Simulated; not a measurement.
# Simulated STM of Ta(100)-(2x1) missing row, part 2 of 3

Wanted: filled- and empty-state images of Ta(100)-(2x1) missing row.

Plane-wave DFT, PBE, built-in PAW (the session's first sound run).

So far, work function, upper face (eV): step 2 (relaxation) 3.61.

**3. Images and spectra**

This step: plane-wave DFT, PBE, built-in PAW; Tersoff-Hamann images.

In the Tersoff-Hamann model the current follows the density of the states between the Fermi level and the bias, at the tip's place. That density is a faint tail, so the mesh is dense, empty bands are added and converged tightly, and narrow windows give the spectrum.

Input file input.yaml:

```yaml
crystal:
  lattice:
    - [6.62, 0.0, 0.0]
    - [0.0, 3.31, 0.0]
    - [0.0, 0.0, 23.62]
  atoms:
    - { symbol: Ta, position: [0.0, 0.0, 0.3598645216] }
    - { symbol: Ta, position: [0.5, 0.0, 0.3598645216] }
    - { symbol: Ta, position: [0.25, 0.5, 0.4299322608] }
    - { symbol: Ta, position: [0.75, 0.5, 0.4299322608] }
    - { symbol: Ta, position: [0.0, 0.0, 0.4986553897] }
    - { symbol: Ta, position: [0.5, 0.0, 0.5001017407] }
    - { symbol: Ta, position: [0.2439604565, 0.5, 0.5701838891] }
    - { symbol: Ta, position: [0.7560395435, 0.5, 0.5701838891] }
    - { symbol: Ta, position: [0.0, 0.0, 0.6294528773] }
kpoints:
  mp_grid: { grid: [10, 18, 1] }
hamiltonian:
  xc: pbe
scf:
  occupations: { method: fermi_dirac, width: 0.05 }
  convergence: { dr2_threshold: 1.0e-09 }
  n_extra_bands: 20
efield:
  axis: 3
  dipole_correction: true
  ramp_position: 0.97
  ramp_width: 0.06
output:
  band_densities:
    - { e_range: [-0.1, 0] }
    - { e_range: [-0.5, 0] }
    - { e_range: [-1.0, 0] }
    - { e_range: [0, 0.1] }
    - { e_range: [0, 0.5] }
    - { e_range: [0, 1.0] }
    - { e_range: [-2.0, -1.8] }
    - { e_range: [-1.8, -1.6] }
    - { e_range: [-1.6, -1.4] }
    - { e_range: [-1.4, -1.2] }
    - { e_range: [-1.2, -1.0] }
    - { e_range: [-1.0, -0.8] }
    - { e_range: [-0.8, -0.6] }
    - { e_range: [-0.6, -0.4] }
    - { e_range: [-0.4, -0.2] }
    - { e_range: [-0.2, 0.0] }
    - { e_range: [0.0, 0.2] }
    - { e_range: [0.2, 0.4] }
    - { e_range: [0.4, 0.6] }
    - { e_range: [0.6, 0.8] }
    - { e_range: [0.8, 1.0] }
    - { e_range: [1.0, 1.2] }
    - { e_range: [1.2, 1.4] }
    - { e_range: [1.4, 1.6] }
    - { e_range: [1.6, 1.8] }
    - { e_range: [1.8, 2.0] }
  band_residual_tolerance: 0.0001
  dos: { projected: true, e_range: [-5, 4] }
  write_potential: true
  write_density: true
  volumetric_format: npy
```

The run is started by

```
dft run input.yaml --threads 4 --pin off --max-ram 6144MiB --backend cpu --events-out ev --progress --plain --runs-dir out
```

Numbers of over 12 decimals in the logs are rounded to 6 here.

Log:

```text
[...]
Crystal: 9 atoms, lattice volume = 517.566 Å³
Basis set: ecut = 420 eV, 10171 PW (Γ)
Bands: 79, of which v1, the nominal top of the filled ones, is band 59 counted from 1 (58 counted from 0)
Symmetry: 4 space group operations
[...]
k-points: 60 of 180
[...]
SCF iter   1: F=—  HF=-89382.739118 eV  |F-HF|=—  |Δ(HF+E_count)|=         —  Δρ=6.44e-3  dr2=2.22e0  ethr=1.77e-3  p=-0.005 e·Å  D=-1.65e-3 V/Å  ΔV_dip=0.04 eV  dr2_dipole=1.17e-1  V_vac-E_F(+/−)=4.09/4.05 eV  ⟨swp⟩=9.6  Hψ=22893  notcnv=0  defer=163
[...]
SCF iter  11: F=-89382.626131 eV  HF=-89382.626131 eV  |F-HF|=2.33e-10  |Δ(HF+E_count)|=   1.05e-9  Δρ=1.30e-7  dr2=3.97e-10  ethr=1.00e-12  p=0.049 e·Å  D=1.72e-2 V/Å  ΔV_dip=-0.41 eV  dr2_dipole=2.50e-12  V_vac-E_F(+/−)=3.60/4.01 eV  ⟨swp⟩=19.7  Hψ=19953  notcnv=0
SCF 1 converged in 11 iterations: F = -89382.626131 eV  dr2 = 3.97e-10
[...]
SCF converged after 11 iterations
Free energy (F): -89382.626131 eV
[...]
Internal energy: -89382.552545 eV  (E = F + TS)
E sigma→0 (E₀):  -89382.589338 eV
Entropy (-TS):   -0.073586 eV (-8.176 meV/atom)
Fermi energy:    3.448219 eV
Dipole field:    D = 0.017167 V/Å  (p = 0.049101 e·Å, saw-weighted, corrected)
Work function:   Φ+ = 3.6007 eV   Φ− = 4.0062 eV
[...]
--- Band table (eV; the first three rows and the last of 60) ---
  k-point 0: bands = [... 55 lower, 3.3782, 3.3798, 3.7151, 3.8924, 3.8983, 4.1781, 4.1828, 4.1952, ... 16 higher]
  k-point 1: bands = [... 55 lower, 3.3751, 3.5443, 3.6976, 3.8481, 3.9424, 3.9629, 4.1938, 4.2008, ... 16 higher]
  k-point 2: bands = [... 55 lower, 3.4275, 3.5901, 3.6513, 3.7494, 3.8124, 4.0091, 4.0816, 4.2091, ... 16 higher]
  k-point 59: bands = [... 55 lower, 2.8874, 2.9310, 3.1241, 3.2120, 3.3161, 3.8022, 3.8309, 4.0242, ... 16 higher]
--- Band densities, each state counted as filled ---
  window                                       electrons  max residual (eV)  cut levels
  e_range: [-0.1, 0]                            0.733333             3.8e-6           0
  e_range: [-0.5, 0]                            5.211111             3.8e-6           0
  e_range: [-1, 0]                             11.866667             3.8e-6           0
  e_range: [0, 0.1]                             1.000000             1.4e-5           0
  e_range: [0, 0.5]                             5.644444             4.1e-5           0
  e_range: [0, 1]                              11.533333             4.1e-5           0
  e_range: [-2, -1.8]                           1.977778             3.4e-6           0
  e_range: [-1.8, -1.6]                         2.188889             3.4e-6           0
  e_range: [-1.6, -1.4]                         3.355556             3.2e-6           0
  e_range: [-1.4, -1.2]                         2.866667             3.4e-6           0
  e_range: [-1.2, -1]                           2.577778             3.4e-6           0
  e_range: [-1, -0.8]                           2.722222             3.3e-6           0
  e_range: [-0.8, -0.6]                         2.622222             3.4e-6           0
  e_range: [-0.6, -0.4]                         2.377778             3.3e-6           0
  e_range: [-0.4, -0.2]                         2.355556             3.4e-6           0
  e_range: [-0.2, 0]                            1.788889             3.8e-6           0
  e_range: [0, 0.2]                             1.911111             2.6e-5           0
  e_range: [0.2, 0.4]                           2.400000             4.1e-5           0
  e_range: [0.4, 0.6]                           2.944444             3.5e-5           0
  e_range: [0.6, 0.8]                           2.233333             3.5e-5           0
  e_range: [0.8, 1]                             2.044444             3.3e-5           0
  e_range: [1, 1.2]                             1.888889             3.5e-5           0
  e_range: [1.2, 1.4]                           1.355556             3.4e-5           0
  e_range: [1.4, 1.6]                           1.311111             3.4e-5           0
  e_range: [1.6, 1.8]                           1.777778             2.7e-5           0
  e_range: [1.8, 2]                             2.000000             3.5e-5           0
```

It took 27 s on 4 threads of AMD EPYC 9R45, shared host; peak memory 2.9 GiB.

Numbers from this step:

- energy at zero smearing: -89382.5893 eV
- work function, upper face: 3.601 eV
- work function, lower face: 4.006 eV
- dipole along the normal: 0.04910 e·Å
- decay constant at -0.1 V: 1.080 Å⁻¹
- decay constant at -0.5 V: 1.033 Å⁻¹
- decay constant at -1 V: 1.057 Å⁻¹
- decay constant at +0.1 V: 1.000 Å⁻¹
- decay constant at +0.5 V: 0.9606 Å⁻¹
- decay constant at +1 V: 0.8842 Å⁻¹
- step between the vacuum levels: -0.4055 eV

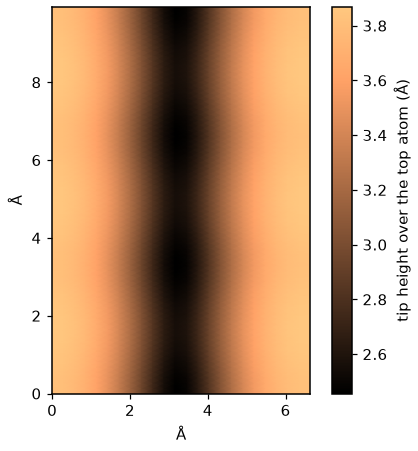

Tip height over the top atom over a1 and a2. Constant current at the density 2.870e-05 e/Å^3, sample bias +0.1 V. The cell is repeated, with its origin at the lower left corner.

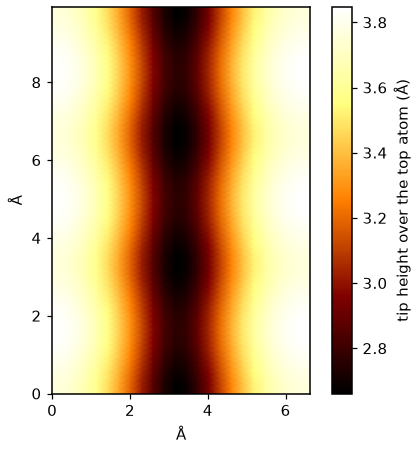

Tip height over the top atom over a1 and a2. Constant current at the density 1.474e-04 e/Å^3, sample bias +0.5 V. The cell is repeated, with its origin at the lower left corner.

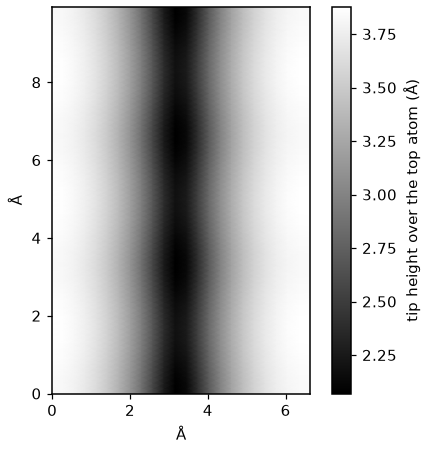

Tip height over the top atom over a1 and a2. Constant current at the density 8.996e-05 e/Å^3, sample bias -0.5 V. The cell is repeated, with its origin at the lower left corner.

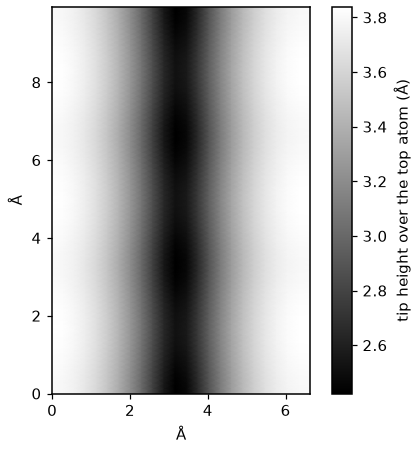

Tip height over the top atom over a1 and a2. Constant current at the density 1.278e-04 e/Å^3, sample bias -1 V. The cell is repeated, with its origin at the lower left corner.

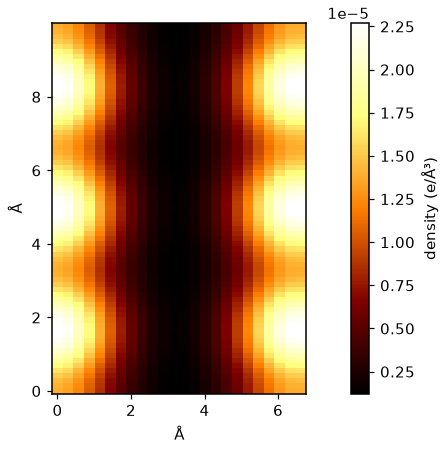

Density over a1 and a2. Constant height 3.5 Å over the top atom, sample bias -0.1 V. The cell is repeated, with its origin at the lower left corner.

The local density of states 4 A over the top atom by energy, zero at the Fermi level; values in e/(Å³ eV):

```csv
energy (eV),mean over the cell,over Ta (atom 9)
-1.90,5.4e-6,8.3e-6
-1.70,4.6e-6,4.4e-6
-1.50,6.3e-6,5.3e-6
-1.30,1.1e-5,1.0e-5
-1.10,2.2e-5,2.0e-5
-0.90,1.9e-5,2.4e-5
-0.70,1.8e-5,2.8e-5
-0.50,4.9e-5,9.8e-5
-0.30,8.7e-5,1.7e-4
-0.10,5.0e-5,8.9e-5
-0.05,2.9e-5,4.8e-5
0.05,1.1e-4,2.0e-4
0.10,1.3e-4,2.3e-4
0.30,1.2e-4,1.9e-4
0.50,1.3e-4,1.8e-4
0.70,2.4e-4,3.9e-4
0.90,4.7e-4,8.2e-4
1.10,6.3e-4,0.00133
1.30,7.1e-4,0.00136
1.50,0.00109,0.00221
1.70,3.4e-4,6.8e-4
1.90,5.1e-4,0.00115
```

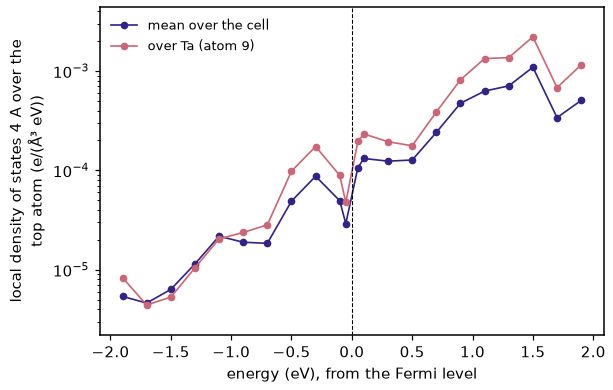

Local density of states 4 A over the top atom, plotted against energy.

States from 0 to 0.5 eV. The planar mean of the window's density by height over the top atom:

| height over the top atom (Å) | planar mean of the window's density (e/Å³) |
| --- | --- |
| 1.50 | 0.00494 |
| 1.75 | 0.00336 |
| 2.00 | 0.00223 |
| 2.25 | 0.00145 |
| 2.50 | 9.3e-4 |
| 2.75 | 5.9e-4 |
| 3.00 | 3.8e-4 |
| 3.25 | 2.4e-4 |
| 3.50 | 1.5e-4 |
| 3.75 | 9.2e-5 |
| 4.00 | 5.7e-5 |
| 4.25 | 3.5e-5 |
| 4.50 | 2.2e-5 |
| 4.75 | 1.3e-5 |
| 5.00 | 8.1e-6 |
| 5.25 | 4.9e-6 |
| 5.50 | 3.0e-6 |
| 5.75 | 1.8e-6 |
| 6.00 | 1.1e-6 |
| 6.25 | 6.8e-7 |
| 6.50 | 4.2e-7 |
| 6.75 | 2.6e-7 |
| 7.00 | 1.6e-7 |

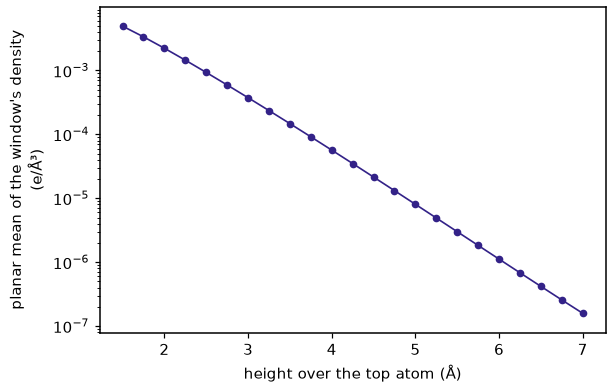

Planar mean of the window's density, plotted against height over the top atom.

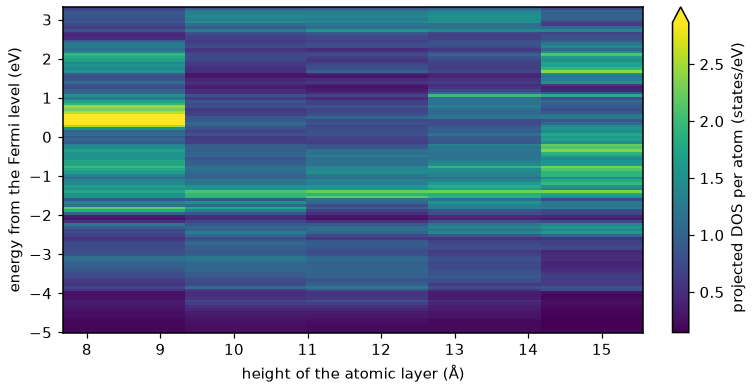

Projected DOS per atom over height of the atomic layer and energy from the Fermi level. Layers: Ta2 Ta2 Ta2 Ta2 Ta from below.

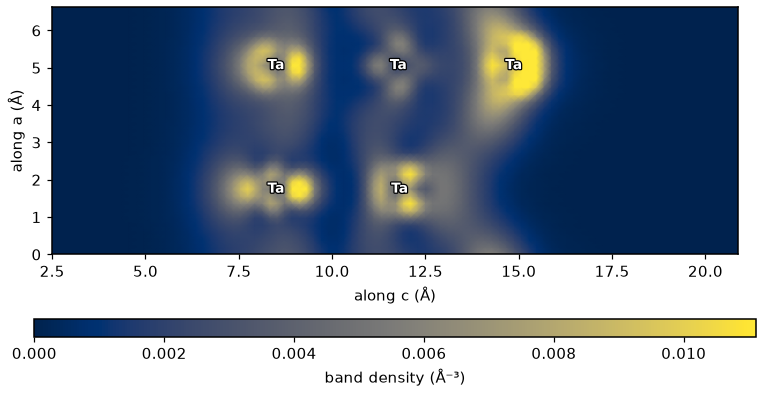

Band density in the ca plane at fractional y = 0.000, with atoms of Ta within 0.2 Å of it. The map starts off the cell's origin, so that atoms lie inside it. The far vacuum is left out of the map.

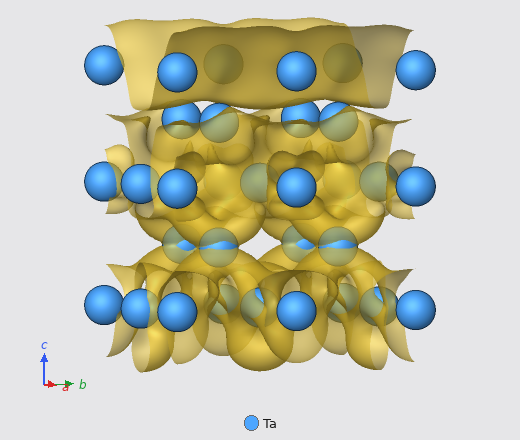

Surface of band density = 0.003 Å⁻³, which holds about 70 % of the integral of its size. 1×2×1 cells are drawn.

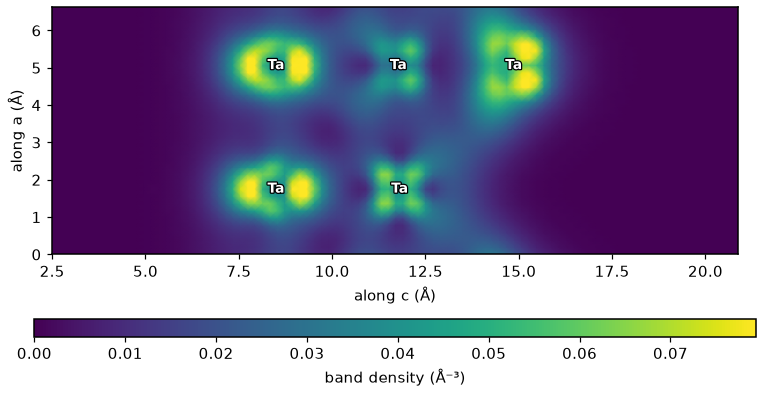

Band density in the ca plane at fractional y = 0.000, with atoms of Ta within 0.2 Å of it. The map starts off the cell's origin, so that atoms lie inside it. The far vacuum is left out of the map.

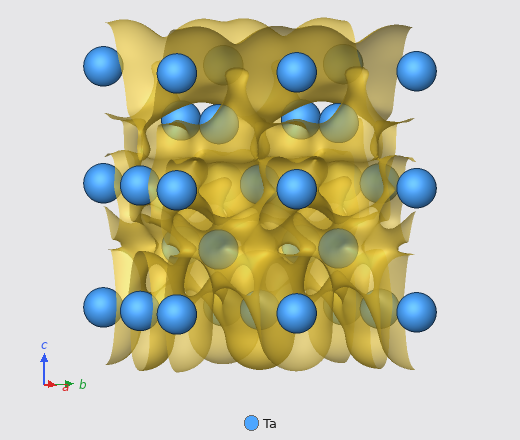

Surface of band density = 0.021 Å⁻³, which holds about 70 % of the integral of its size. 1×2×1 cells are drawn.

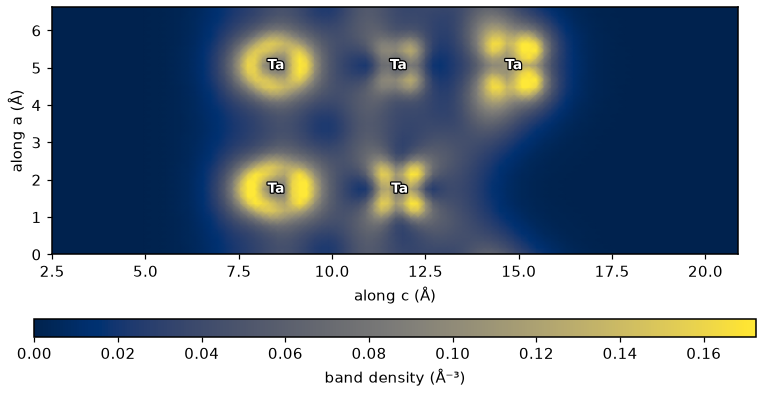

Band density in the ca plane at fractional y = 0.000, with atoms of Ta within 0.2 Å of it. The map starts off the cell's origin, so that atoms lie inside it. The far vacuum is left out of the map.

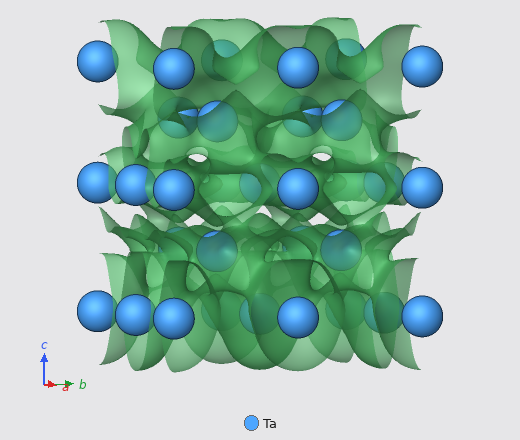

Surface of band density = 0.05 Å⁻³, which holds about 70 % of the integral of its size. 1×2×1 cells are drawn.

By hand: a state at energy E under a flat barrier decays with κ = 0.512 √(barrier in eV) Å⁻¹. For the window at +0.1 V the mean barrier is 3.60 − (+0.05) = 3.55 eV, so κ = 0.97 Å⁻¹ for states at the zone centre; the fit gives 1.00 Å⁻¹. It is larger, as for states with momentum along the surface, which decay faster.

Over the biases and setpoints the corrugation runs from 1.2 to 1.8 Å.

**4. Another functional: hamiltonian.xc = "lda"**

This step: plane-wave DFT, LDA, built-in PAW; Tersoff-Hamann images, but for the change named below.

The geometry is kept and the functional is LDA; other changes against the main runs: but for the change named below files.

input.yaml, the sections that differ from step 3:

```yaml
hamiltonian:
  xc: lda
output:
  band_densities: [{ e_range: [-0.5, 0] }, { e_range: [0, 0.5] }]
  write_potential: true
  write_density: true
  volumetric_format: npy
# crystal, kpoints, scf, efield: as in step 3
```

Log:

```text
[...]
Crystal: 9 atoms, lattice volume = 517.566 Å³
Basis set: ecut = 420 eV, 10171 PW (Γ)
Bands: 79, of which v1, the nominal top of the filled ones, is band 59 counted from 1 (58 counted from 0)
Symmetry: 4 space group operations
[...]
k-points: 60 of 180
[...]
SCF iter   1: F=—  HF=-87134.492689 eV  |F-HF|=—  |Δ(HF+E_count)|=         —  Δρ=7.01e-3  dr2=2.54e0  ethr=1.77e-3  p=-0.005 e·Å  D=-1.65e-3 V/Å  ΔV_dip=0.04 eV  dr2_dipole=1.16e-1  V_vac-E_F(+/−)=4.45/4.42 eV  ⟨swp⟩=9.6  Hψ=22899  notcnv=0  defer=144
[...]
SCF iter  11: F=-87134.334153 eV  HF=-87134.334153 eV  |F-HF|=7.28e-11  |Δ(HF+E_count)|=  2.62e-10  Δρ=8.09e-8  dr2=1.15e-10  ethr=1.00e-12  p=0.042 e·Å  D=1.47e-2 V/Å  ΔV_dip=-0.35 eV  dr2_dipole=1.58e-13  V_vac-E_F(+/−)=3.89/4.24 eV  ⟨swp⟩=2.0  Hψ=7929  notcnv=0
SCF 1 converged in 11 iterations: F = -87134.334153 eV  dr2 = 1.15e-10
[...]
SCF converged after 11 iterations
Free energy (F): -87134.334153 eV
[...]
Internal energy: -87134.256574 eV  (E = F + TS)
E sigma→0 (E₀):  -87134.295364 eV
Entropy (-TS):   -0.077579 eV (-8.620 meV/atom)
Fermi energy:    3.158365 eV
Dipole field:    D = 0.014723 V/Å  (p = 0.042112 e·Å, saw-weighted, corrected)
Work function:   Φ+ = 3.8885 eV   Φ− = 4.2363 eV
[...]
--- Band table (eV; the first three rows and the last of 60) ---
  k-point 0: bands = [... 55 lower, 3.0622, 3.1037, 3.4045, 3.5629, 3.5692, 3.8502, 3.8594, 3.8779, ... 16 higher]
  k-point 1: bands = [... 55 lower, 3.0960, 3.2574, 3.3850, 3.5222, 3.6139, 3.6377, 3.8836, 3.9067, ... 16 higher]
  k-point 2: bands = [... 55 lower, 3.1309, 3.2665, 3.3614, 3.4386, 3.5204, 3.7061, 3.7629, 3.9110, ... 16 higher]
  k-point 59: bands = [... 55 lower, 2.6371, 2.6596, 2.8499, 2.9666, 3.0665, 3.4959, 3.5268, 3.7932, ... 16 higher]
--- Band densities, each state counted as filled ---
  window                                       electrons  max residual (eV)  cut levels
  e_range: [-0.5, 0]                            5.555556             6.9e-6           0
  e_range: [0, 0.5]                             5.888889             1.7e-4           0
```

Wall time 23 s (4 threads); peak memory 2.8 GiB; 90 s of CPU time.

This step gave:

| Quantity | Value |
| --- | --- |
| energy at zero smearing | -87134.2954 eV |
| work function, upper face | 3.889 eV |
| work function, lower face | 4.236 eV |
| dipole along the normal | 0.04211 e·Å |
| decay constant at -0.5 V | 1.078 Å⁻¹ |
| decay constant at +0.5 V | 1.008 Å⁻¹ |
| step between the vacuum levels | -0.3478 eV |

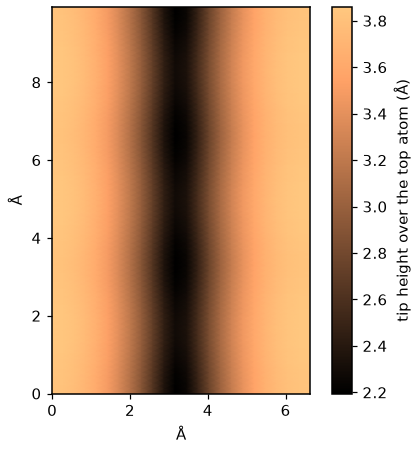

Tip height over the top atom over a1 and a2. Constant current at the density 9.056e-05 e/Å^3, sample bias -0.5 V. The cell is repeated, with its origin at the lower left corner.

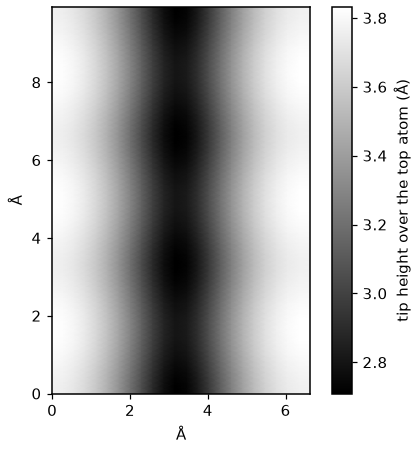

Tip height over the top atom over a1 and a2. Constant current at the density 1.289e-04 e/Å^3, sample bias +0.5 V. The cell is repeated, with its origin at the lower left corner.

The work function comes to 3.89 eV, +0.29 eV from the first level.

(Part 2 of 3 ends here.)

[Logs are printed without paths, hosts, clocks, repeated set-up lines and the standing remarks that a program may print on its own settings, such as how far it seeks lower states.]

[Hosts, paths, dates, database ids (printed as entryN), source tags and the programs' standing remarks are cut or masked in the printed files.]
